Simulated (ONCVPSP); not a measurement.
## Pseudopotential generation, with input and output: Cl

- system: chlorine (Cl, Z = 17), core [Ne], reference valence 3s2 3p4.5 (an ion of charge +0.5), valence charge 7.
- method: ONCV potential, PBEsol, scalar-relativistic, made with ONCVPSP 4.0.1

**Input file**
```
# ATOM AND REFERENCE CONFIGURATION
# atsym  z   nc   nv     iexc    psfile
  Cl 17.00    3    2  -116133      upf
#
#   n    l    f
    1    0    2.00
    2    0    2.00
    2    1    6.00
    3    0    2.00
    3    1    4.50
#
# PSEUDOPOTENTIAL AND OPTIMIZATION
# lmax
    1
#
#   l,   rc,      ep,       ncon, nbas, qcut
    0    1.35    0.00    4    8    6.20
    1    1.10    0.00    4    7    7.60
#
# LOCAL POTENTIAL
# lloc, lpopt,  rc(5),   dvloc0
    4    5    0.85   -1.00
#
# VANDERBILT-KLEINMAN-BYLANDER PROJECTORs
# l, nproj, debl
    0    2    2.10
    1    2    1.00
#
# MODEL CORE CHARGE
# icmod, fcfact, rcfact
    0    0.00    0.00
#
# LOG DERIVATIVE ANALYSIS
# epsh1, epsh2, depsh
   -2.00    5.00    0.02
#
# OUTPUT GRID
# rlmax, drl
    6.00    0.01
#
# TEST CONFIGURATIONS
# ncnf
    4
# nvcnf
#   n    l    f
    2
    3    0    2.00
    3    1    5.00
#
    2
    3    0    2.00
    3    1    4.00
#
    2
    3    0    2.00
    3    1    3.00
#
    2
    3    0    1.00
    3    1    5.00
#
```

Command:
```bash
oncvpsp.x < Cl.dat > Cl.out
```

**Log (extracts)**
```
ONCVPSP  (Optimized Norm-Conservinng Vanderbilt PSeudopotential)
scalar-relativistic version 4.0.1

#   n    l    f        energy (Ha)
    1    0    2.00    -1.0117198E+02
    2    0    2.00    -9.4920487E+00
    2    1    6.00    -7.2592063E+00
    3    0    2.00    -9.5955501E-01
    3    1    4.50    -5.0602848E-01

Reference configufation results
  iterations    24
  all-electron total energy (Ha)   -4.60536328D+02

Begin loop to  construct optimized pseudo wave functions
and semi-local pseudopoentials for all angular momenta

   Wellstate for l =  0  n =  5
     eigenvalue =   1.1404
     asymptotic potential =   1.6404
     half-point radius =  4.3293

Calculating optimized projector #   1

 for l=   0

    Fraction of norm inside rc  0.432756
    Optimizing pswf for qcut=   6.21 a_B^-1,  ecut=  19.31 Ha
    Residual kinetic energy error=  1.63D-04 Ha

    Energy error per electron        Cutoff
         Ha          eV             Ha
         0.01000     0.27211       11.92
         0.00100     0.02721       16.17
         0.00010     0.00272       21.00
         0.00001     0.00027       79.71

Calculating optimized projector #   2

 for l=   0

    Fraction of norm inside rc  0.068238
    Optimizing pswf for qcut=   6.21 a_B^-1,  ecut=  19.31 Ha
    Residual kinetic energy error=  1.24D-04 Ha

    Energy error per electron        Cutoff
         Ha          eV             Ha
         0.01000     0.27211       10.72
         0.00100     0.02721       15.44
         0.00010     0.00272       20.45
         0.00001     0.00027      110.32

   Wellstate for l =  1  n =  4
     eigenvalue =   0.4940
     asymptotic potential =   0.9940
     half-point radius =  3.9000

Calculating optimized projector #   1

 for l=   1

    Fraction of norm inside rc  0.167955
    Optimizing pswf for qcut=   7.62 a_B^-1,  ecut=  29.00 Ha
    Residual kinetic energy error=  1.14D-03 Ha

    Energy error per electron        Cutoff
         Ha          eV             Ha
         0.01000     0.27211        5.55
         0.00100     0.02721       31.15
         0.00010     0.00272      112.84
         0.00001     0.00027      145.42

Calculating optimized projector #   2

 for l=   1

    Fraction of norm inside rc  0.071838
    Optimizing pswf for qcut=   7.62 a_B^-1,  ecut=  29.00 Ha
    Residual kinetic energy error=  2.90D-03 Ha

    Energy error per electron        Cutoff
         Ha          eV             Ha
         0.01000     0.27211        7.16
         0.00100     0.02721       48.16
         0.00010     0.00272      156.35
         0.00001     0.00027      183.41

Construct Vanderbilt / Kleinmman-Bylander projectors

B matrix Hermiticity error, ll=   0
   1   2   -1.1750E-04

  Orthonormal projector coefficients  1.3343E+01  1.0624E+00

B matrix Hermiticity error, ll=   1
   1   2    4.4506E-05

  Orthonormal projector coefficients -3.0449E+01  4.8933E+00

Pseudoatom total energy  -14.695715

Diagnostic tests using Vanderbilt-Kleinman-Bylander pseudopotentials
  1 or more projectors used as specified by nproj input data

   l    rcore       rmatch      e in        delta e   norm test  slope test

   0   1.3548664   1.3960031  -0.9595550  -0.0000090   1.0000454   1.0000812
   0   1.3548664   1.3960031   1.1404450  -0.0000005   1.0002746   1.0002746

   1   1.1055163   1.1390821  -0.5060285   0.0000114   1.0000548   1.0000395
   1   1.1055163   1.1390821   0.4939715   0.0000367   1.0001724   1.0001724

 Testing for bound ghosts
   n   l    E NL Schr. Eq   E Basis Diag.   E Cutoff

   1   0       -0.959564       -0.954881    142.14

       1                       -4.940233    179.85  WARNING - GHOST(-)
   2   1       -0.506017       -0.438414    179.85

 Testing for highly-localized positive-energy ghosts
       l    <radius>/rc     E Basis Diag.   E Cutoff

       0        0.251354        2.815944    142.14  WARNING - GHOST(+)

Test configuration 0

   n   l     f        eae           eps        diff
   1   0  2.0000 -101.17198168
   2   0  2.0000   -9.49204870
   2   1  6.0000   -7.25920632
   3   0  2.0000   -0.95955501   -0.95956404   -9.03D-06
   3   1  4.5000   -0.50602848   -0.50601704    1.14D-05

    Total energies and differences
      AE_ref= -4.60536328D+02  AE_tst= -4.60536328D+02  dif=  0.00D+00
      PS_ref= -1.46957154D+01  PS_tst= -1.46957154D+01  dif=  5.33D-15
      PSP excitation error= -5.33D-15

Test configuration 1

   n   l     f        eae           eps        diff
   1   0  2.0000 -100.94387123
   2   0  2.0000   -9.26784896
   2   1  6.0000   -7.03455371
   3   0  2.0000   -0.75771173   -0.75773800   -2.63D-05
   3   1  5.0000   -0.31463270   -0.31463953   -6.83D-06

    Total energies and differences
      AE_ref= -4.60536328D+02  AE_tst= -4.60740811D+02  dif= -2.04D-01
      PS_ref= -1.46957154D+01  PS_tst= -1.49002181D+01  dif= -2.05D-01
      PSP excitation error=  1.94D-05

Test configuration 2

   n   l     f        eae           eps        diff
   1   0  2.0000 -101.42459736
   2   0  2.0000   -9.73857525
   2   1  6.0000   -7.50641650
   3   0  2.0000   -1.17629622   -1.17621664    7.96D-05
   3   1  4.0000   -0.71222314   -0.71212674    9.64D-05

    Total energies and differences
      AE_ref= -4.60536328D+02  AE_tst= -4.60232365D+02  dif=  3.04D-01
      PS_ref= -1.46957154D+01  PS_tst= -1.43917508D+01  dif=  3.04D-01
      PSP excitation error= -2.21D-06

Test configuration 3

   n   l     f        eae           eps        diff
   1   0  2.0000 -101.99702832
   2   0  2.0000  -10.29145545
   2   1  6.0000   -8.06143662
   3   0  2.0000   -1.64725619   -1.64658510    6.71D-04
   3   1  3.0000   -1.16248711   -1.16181190    6.75D-04

    Total energies and differences
      AE_ref= -4.60536328D+02  AE_tst= -4.59299011D+02  dif=  1.24D+00
      PS_ref= -1.46957154D+01  PS_tst= -1.34586516D+01  dif=  1.24D+00
      PSP excitation error=  2.53D-04

Test configuration 4

   n   l     f        eae           eps        diff
   1   0  2.0000 -101.47233771
   2   0  2.0000   -9.78658353
   2   1  6.0000   -7.55361550
   3   0  1.0000   -1.19980923   -1.19958244    2.27D-04
   3   1  5.0000   -0.73274168   -0.73263472    1.07D-04

    Total energies and differences
      AE_ref= -4.60536328D+02  AE_tst= -4.59766787D+02  dif=  7.70D-01
      PS_ref= -1.46957154D+01  PS_tst= -1.39262174D+01  dif=  7.69D-01
      PSP excitation error=  4.33D-05
```

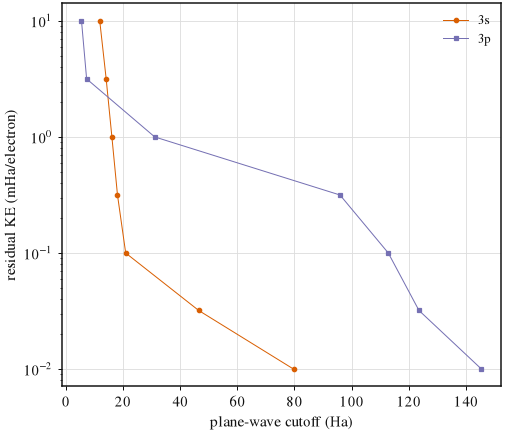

Figure 1. Residual kinetic energy of the pseudo-waves (the first of each channel, and further valence shells) beyond the plane-wave cutoff, as the generator prints it.

- Hardest wave at 1 mHa per electron: 3p, with rc = 1.10 bohr and qcut = 7.6 1/bohr. The optimisation minimises, but can't always remove, the kinetic energy above qcut²/2 = 28.9 Ha, and a larger rc would as a rule soften the wave at some cost in transferability.
- Cutoffs for the occupied states: 31 Ha for 1 mHa and 113 Ha for 0.1 mHa per electron. The first is set by 3p.
- Cutoffs for 1 mHa per electron: 3p: 31 Ha; 3s: 16 Ha. The potential isn't sound: its ghost test gives GHOST(-) flagged for p at -134.4 eV; GHOST(+) flagged for s at 76.6 eV.

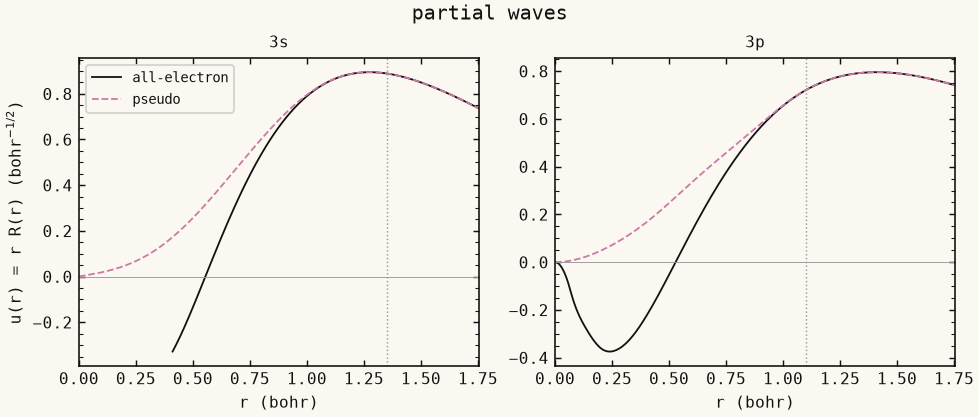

Figure 2. Partial waves u(r) = r R(r), all-electron (solid) and pseudo (dashed). Dotted lines mark the matching radii. The innermost oscillations of some all-electron curves aren't drawn. Pseudo-waves: 3s has no node; 3p has no node.

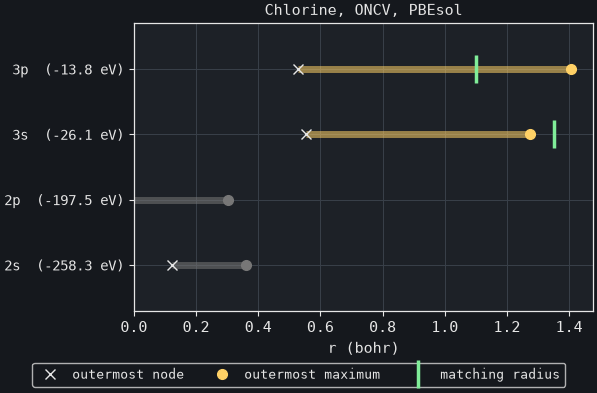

Figure 3. Outer shells of the all-electron reference atom: each bar runs from the outermost node (or the nucleus) to the outermost maximum of u(r); the tick is the radius chosen for the pseudo-wave. Shells without a tick have no pseudo-wave of their own. Levels, nodes and maxima are from ld1.x, scalar-relativistic.

- Radii against the shells: 3s: 1.35 bohr, outside the maximum; 3p: 1.10 bohr, between node and maximum.

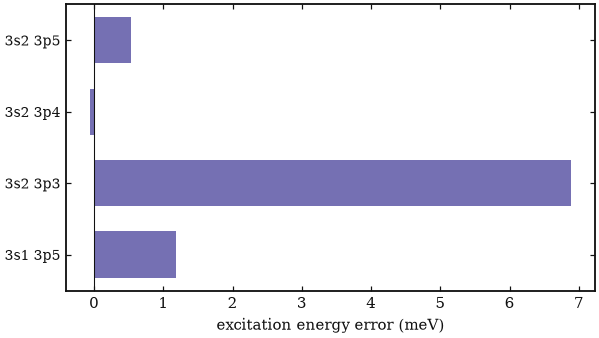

Figure 4. Errors, all-electron minus pseudo, of the energies of valence configurations relative to the unpolarised reference 3s2 3p4.5.

- Worst configuration: 3s2 3p3 (charge +2): the error is +6.9 meV on an all-electron energy of +33.67 eV relative to the reference, or 0.02 %.
- Errors in meV: 3s2 3p5: +0.5; 3s2 3p4: -0.1; 3s2 3p3: +6.9; 3s1 3p5: +1.2.

**Key numbers**

- outcome: generated, with a ghost state
- cutoffs needed: 31 Ha and 113 Ha (the cutoffs at which the residual kinetic energy of the hardest occupied pseudo-wave falls to 1 and 0.1 mHa per electron)
- ghost test: GHOST(-) flagged for p at -134.4 eV; GHOST(+) flagged for s at 76.6 eV
- largest excitation error: +6.9 meV (all-electron minus pseudo) for 3s2 3p3, out of 4 test configurations
- clearest signs, in the scattering phases, of states that the all-electron atom lacks: s near 2.8 Ha
- range over which the phases arctan(r R′/R) at the test radius agree within 0.05 rad (a looser test near the poles than one of phase shifts): s: up to about 2.8 Ha; p: over the whole range computed; d: not judged, local potential alone; f: not judged, local potential alone
- hardware: 1 CPU thread, shared host
- wall time: 4.4 s

**Notes**

The potential has a bound ghost state, so it can't be used as it stands.
